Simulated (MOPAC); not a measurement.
# BNH3Br (SMILES NBBr): PM7

What is the adiabatic ionisation energy of BNH3Br at PM7? 

Program for the calculation: MOPAC 23.2.5.

## 1. Starting point

The species is BNH3Br (6 atoms), meant as a singlet with charge 0. As SMILES, `NBBr`. All atoms were displaced at random from a relaxed shape. The run starts from this shape.

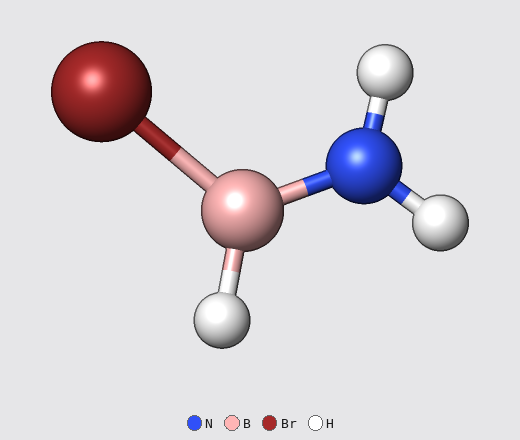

The structure, seen from a chosen angle (nitrogen blue, boron pink, bromine red, hydrogen white).

## 2. A geometry optimisation at PM7

Input file job.mop:

```
PM7 BONDS EF GNORM=0.02 CYCLES=300 DISP MULLIK AUX(PRECISION=6) THREADS=1


N     -0.247237 +1    -0.216606 +1    -0.715047 +1
B      0.241744 +1    -0.038516 +1     0.562001 +1
Br     0.096129 +1     1.700842 +1     1.414976 +1
H     -0.175284 +1    -1.087169 +1    -1.210722 +1
H     -0.668947 +1     0.525986 +1    -1.257317 +1
H      0.740285 +1    -0.928945 +1     1.156854 +1
```

Run with:

```console
$ mopac job.mop
```

job.out:

```text
MOPAC v23.2.5
PM7 CALCULATION RESULTS
[...]
 *  GNORM      - EXIT WHEN GRADIENT NORM DROPS BELOW 0.020
[...]
           Empirical Formula: H3 N B Br  =     6 atoms
      MOLECULAR POINT GROUP   :   Cs
[...]
 CYCLE:     1 TIME:   0.004 TIME LEFT:  2.00D  GRAD.:    23.221 HEAT: -46.25143
[...]
 CYCLE:    19 TIME:   0.004 TIME LEFT:  2.00D  GRAD.:     0.018 HEAT: -46.73908
[...]
     SCF FIELD WAS ACHIEVED
[...]
                              SUM =        -46.73908 KCAL/MOL = FINAL HEAT OF FORMATION
          TOTAL ENERGY            =       -507.77432 EV
          ELECTRONIC ENERGY       =      -1183.05650 EV
          CORE-CORE REPULSION     =        675.28218 EV
          COSMO AREA              =         96.35 SQUARE ANGSTROMS
          COSMO VOLUME            =         79.97 CUBIC ANGSTROMS
          GRADIENT NORM           =          0.01753          =       0.00716 PER ATOM
          IONIZATION POTENTIAL    =          9.870047 EV
          HOMO LUMO ENERGIES (EV) =         -9.870 -0.571
          NO. OF FILLED LEVELS    =          9
          MOLECULAR WEIGHT        =        107.7444         POINT GROUP:  Cs
[...]
                             CARTESIAN COORDINATES
   1    N       -0.240266248    -0.220547966    -0.722882582
   2    B        0.230382742    -0.029088784     0.544572043
   3   Br        0.099917501     1.697829393     1.423395557
   4    H       -0.197517194    -1.088922101    -1.219723754
   5    H       -0.675131799     0.490350641    -1.280461900
   6    H        0.746192463    -0.880911420     1.200323396
           Empirical Formula: H3 N B Br  =     6 atoms
      MOLECULAR POINT GROUP   :   Cs
[...]
              NET ATOMIC CHARGES AND DIPOLE CONTRIBUTIONS
  ATOM NO.   TYPE          CHARGE      No. of ELECS.   s-Pop       p-Pop       d-Pop
    1          N          -0.494892        5.4949     1.51459     3.98030
    2          B           0.072703        2.9273     0.68589     2.24141
    3         Br          -0.208448        7.2084     1.93404     5.27200     0.00241
    4          H           0.274869        0.7251     0.72513
    5          H           0.273951        0.7260     0.72605
    6          H           0.081816        0.9182     0.91818
 DIPOLE           X         Y         Z       TOTAL
 POINT-CHG.    -0.304    -2.324    -2.340     3.312
 HYBRID        -0.404     0.141    -0.878     0.977
 SUM           -0.709    -2.184    -3.218     3.953
[...]
 * JOB ENDED NORMALLY *
[...]
```

Run time: 0.1 s. Hardware: 1 thread of AMD EPYC 7R13 (Zen 3), shared host.

Step by step:

| step | energy from the first frame kept (eV) | largest force (eV/Å) |
| --- | --- | --- |
| 0 | 0.0000 | 0.6947 |
| 1 | -0.0065 | 0.5770 |
| 2 | -0.0126 | 0.2565 |
| 3 | -0.0160 | 0.3807 |
| 4 | -0.0186 | 0.1740 |
| 5 | -0.0195 | 0.2184 |
| 6 | -0.0207 | 0.0495 |
| 7 | -0.0208 | 0.0256 |
| 8 | -0.0209 | 0.0281 |
| 9 | -0.0210 | 0.0383 |
| 10 | -0.0211 | 0.0181 |
| 11 | -0.0211 | 0.0034 |
| 12 | -0.0211 | 0.0017 |
| 13 | -0.0211 | 0.0016 |
| 14 | -0.0211 | 0.0016 |
| 15 | -0.0211 | 0.0015 |
| 16 | -0.0211 | 0.0018 |
| 17 | -0.0211 | 0.0015 |
| 18 | -0.0211 | 0.0005 |

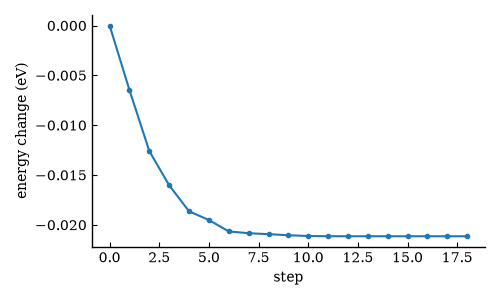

Energy along the run.

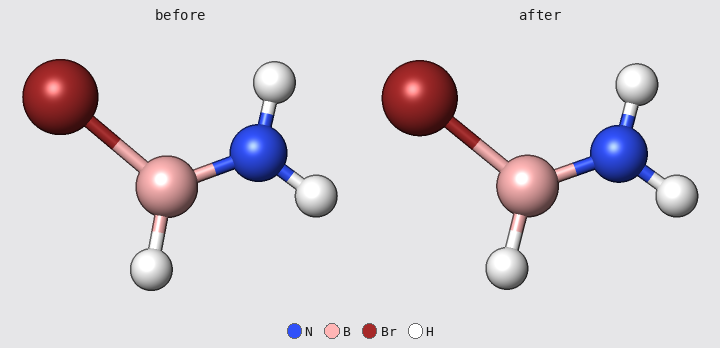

Before and after, at one scale.

After the run. Bond lengths: N1–B2 1.366 Å, B2–Br3 1.942 Å, N1–H4 1.001 Å, N1–H5 1.003 Å, B2–H6 1.192 Å. Angles: N1–B2–Br3 121.4°, N1–B2–H6 124.0°, Br3–B2–H6 114.5°, B2–N1–H4 124.6°, B2–N1–H5 124.5°, H4–N1–H5 110.9°.

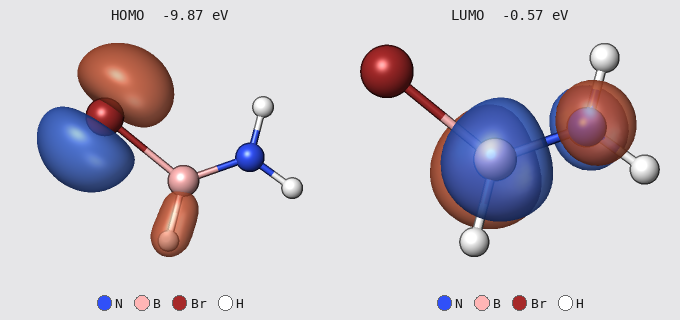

Frontier orbitals of this run, surfaces at ±0.2 Å^-3/2.

## 3. The doublet cation: a structure relaxation at PM7

Input file job.mop:

```
PM7 CYCLES=300 DISP GNORM=0.05 UHF DOUBLET CHARGE=1 AUX(PRECISION=9) THREADS=1
BBrH3N charge 1

N     -0.240266 +1    -0.220548 +1    -0.722883 +1
B      0.230383 +1    -0.029089 +1     0.544572 +1
Br     0.099918 +1     1.697829 +1     1.423396 +1
H     -0.197517 +1    -1.088922 +1    -1.219724 +1
H     -0.675132 +1     0.490351 +1    -1.280462 +1
H      0.746192 +1    -0.880911 +1     1.200323 +1
```

Run with:

```console
$ mopac job.mop
```

job.out:

```text
MOPAC v23.2.5
PM7 CALCULATION RESULTS
[...]
 *  GNORM      - EXIT WHEN GRADIENT NORM DROPS BELOW 0.050
[...]
           Empirical Formula: H3 N B Br  =     6 atoms
      MOLECULAR POINT GROUP   :   Cs
[...]
 CYCLE:     1 TIME:   0.008 TIME LEFT:  2.00D  GRAD.:    39.004 HEAT:  173.0465
[...]
 CYCLE:    23 TIME:   0.004 TIME LEFT:  2.00D  GRAD.:     0.033 HEAT:  171.0223
[...]
     SCF FIELD WAS ACHIEVED
[...]
                              SUM =        171.02226 KCAL/MOL = FINAL HEAT OF FORMATION
          TOTAL ENERGY            =       -498.33078 EV
          ELECTRONIC ENERGY       =      -1171.12697 EV
          CORE-CORE REPULSION     =        672.79620 EV
          COSMO AREA              =         96.32 SQUARE ANGSTROMS
          COSMO VOLUME            =         79.65 CUBIC ANGSTROMS
          GRADIENT NORM           =          0.03336          =       0.01362 PER ATOM
          IONIZATION POTENTIAL    =         16.104365 EV
          ALPHA SOMO LUMO (EV)    =        -16.145 -5.733
          BETA  SOMO LUMO (EV)    =        -16.104 -8.975
          NO. OF ALPHA ELECTRONS  =          9
          NO. OF BETA  ELECTRONS  =          8
          MOLECULAR WEIGHT        =        107.7444         POINT GROUP:  Cs
[...]
                             CARTESIAN COORDINATES
   1    N       -0.245016646    -0.258124714    -0.761209523
   2    B        0.172490343     0.066017136     0.470762400
   3   Br        0.124173565     1.684877588     1.473058127
   4    H       -0.152509749    -1.184655581    -1.175004578
   5    H       -0.695948474     0.353306267    -1.430445208
   6    H        0.713339497    -0.704202710     1.248003223
           Empirical Formula: H3 N B Br  =     6 atoms
      MOLECULAR POINT GROUP   :   Cs
[...]
              NET ATOMIC CHARGES AND DIPOLE CONTRIBUTIONS
  ATOM NO.   TYPE          CHARGE      No. of ELECS.   s-Pop       p-Pop       d-Pop
    1          N          -0.441205        5.4412     1.51552     3.92569
    2          B           0.147053        2.8529     0.64663     2.20632
    3         Br           0.557198        6.4428     1.90326     4.53596     0.00358
    4          H           0.316409        0.6836     0.68359
    5          H           0.297761        0.7022     0.70224
    6          H           0.122785        0.8772     0.87722
 DIPOLE           X         Y         Z       TOTAL
 POINT-CHG.    -0.199    -2.411    -2.145     3.233
 HYBRID        -0.391     0.102    -0.878     0.967
 SUM           -0.591    -2.309    -3.023     3.850
[...]
                    (S**2)  =    0.752495
[...]
 * JOB ENDED NORMALLY *
[...]
```

Wall time 0.12 s (1 thread of AMD EPYC 7R13 (Zen 3), shared host).

The path in brief:

| step | energy from the first frame kept (eV) | largest force (eV/Å) |
| --- | --- | --- |
| 0 | 0.0000 | 1.1026 |
| 1 | -0.0167 | 0.4055 |
| 2 | -0.0271 | 0.3705 |
| 3 | -0.0417 | 0.2873 |
| 4 | -0.0587 | 0.2199 |
| 5 | -0.0740 | 0.2740 |
| 6 | -0.0819 | 0.2746 |
| 7 | -0.0837 | 0.2371 |
| 8 | -0.0855 | 0.1336 |
| 9 | -0.0863 | 0.0852 |
| 10 | -0.0871 | 0.0586 |
| 11 | -0.0873 | 0.0297 |
| 12 | -0.0874 | 0.0279 |
| 13 | -0.0875 | 0.0314 |
| 14 | -0.0875 | 0.0240 |
| 15 | -0.0876 | 0.0575 |
| 16 | -0.0877 | 0.0219 |
| 17 | -0.0878 | 0.0139 |
| 18 | -0.0878 | 0.0057 |
| 19 | -0.0878 | 0.0050 |
| 20 | -0.0878 | 0.0040 |
| 21 | -0.0878 | 0.0025 |
| 22 | -0.0878 | 0.0009 |

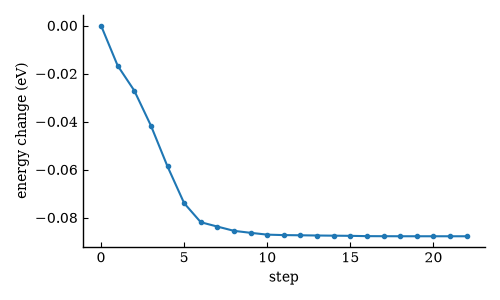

Energy along the run.

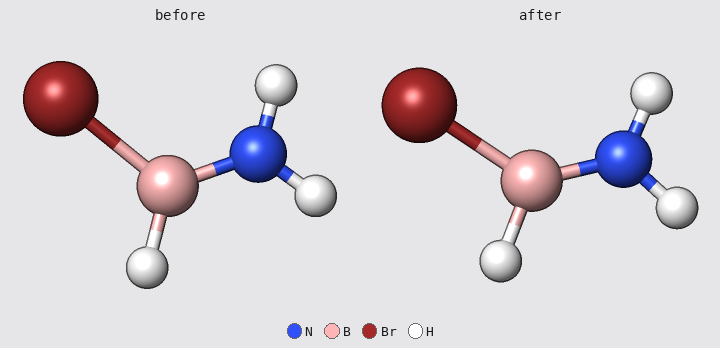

Before and after, at one scale.

After the run. Bond lengths: N1–B2 1.341 Å, B2–Br3 1.905 Å, N1–H4 1.019 Å, N1–H5 1.012 Å, B2–H6 1.221 Å. Angles: N1–B2–Br3 132.9°, N1–B2–H6 124.8°, Br3–B2–H6 102.3°, B2–N1–H4 124.4°, B2–N1–H5 126.9°, H4–N1–H5 108.7°.

## 4. Outcome

Level: PM7.

```
                                                               quantity           value
                                    run 1, PM7: total energy at the end    -18.66036 Eh
                                              run 1, PM7: dipole moment          3.95 D
                                                run 1, PM7: HOMO energy        -9.87 eV
                                                run 1, PM7: LUMO energy        -0.57 eV
                                              run 1, PM7: HOMO–LUMO gap         9.30 eV
                                          run 1, PM7: dispersion energy    -0.55 kJ/mol
                                          run 1, PM7: heat of formation  -46.7 kcal/mol
                                doublet cation: total energy at the end    -18.31332 Eh
                             doublet cation: HOMO energy (over α and β)       -16.10 eV
                             doublet cation: LUMO energy (over α and β)        -8.97 eV
                                      doublet cation: dispersion energy    -0.60 kJ/mol
                                      doublet cation: heat of formation  171.0 kcal/mol
                                                   doublet cation: ⟨S²⟩           0.752
adiabatic ionisation energy (to the doublet cation, no zero-point term)        9.443 eV
```

The adiabatic ionisation energy (to the doublet cation, no zero-point term) is 9.44 eV (218 kcal/mol). The optimisation (run 1, PM7) took 18 steps and changed the energy by -0.021 eV. Mulliken charges (run 1, PM7) run from -0.78 on N1 to +0.34 on H4. The optimisation (doublet cation) took 22 steps and changed the energy by -0.088 eV.
